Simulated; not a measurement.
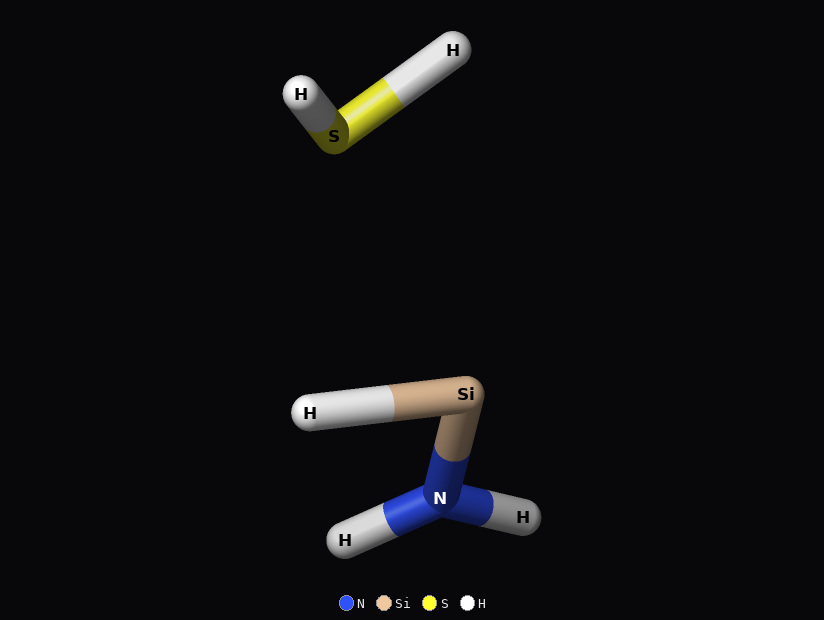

Computed geometry: PBE0-D4/def2-TZVP optimisation. No frequency run is at hand to confirm it as a minimum. Level of theory: RKS PBE0-D4/def2-TZVP.

> Estimate the dispersion correction.

−12.9 kJ/mol.

> Give the dipole moment at this level.

2.16 D.

Time and hardware: the PBE0-D4/def2-TZVP run behind this (8 atoms in its input) needed 26 s of wall time on 2 threads of Arm Neoverse V1. The host was shared with other jobs. The program was a development build.
